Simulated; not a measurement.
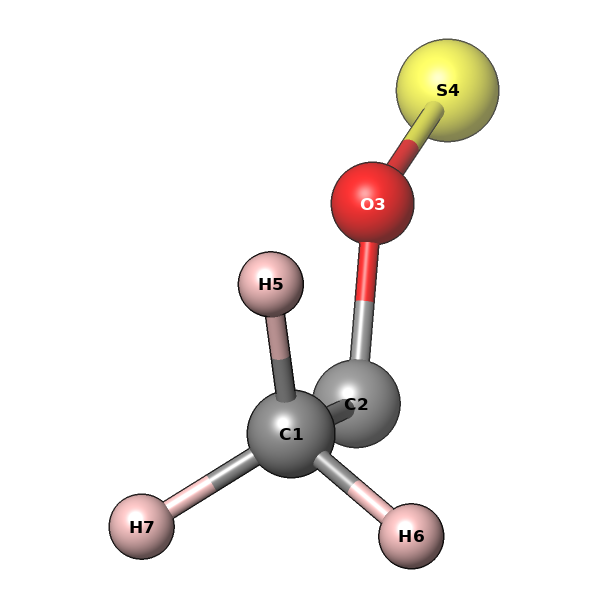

C2 lies behind C1. The molecule seen a little off the C1–C2 bond, C1 in front. Depth is shown by fading: the farther an atom, the more it takes the colour of the background. The species has charge −1 and is a spin singlet. The geometry was computed by an optimisation with PBE-D4/def2-SVPD. No frequency run is at hand to confirm it as a minimum.

What is the torsion angle H5–C1–C2–O3? The sign is positive where the front bond must turn clockwise to cover the back bond.

Answer. 0°, synperiplanar (eclipsed).

Timing: the run behind this (7 atoms in its input) took 18 s of wall time on 2 threads of Arm Neoverse V2. The host was shared, and the program was a development build.
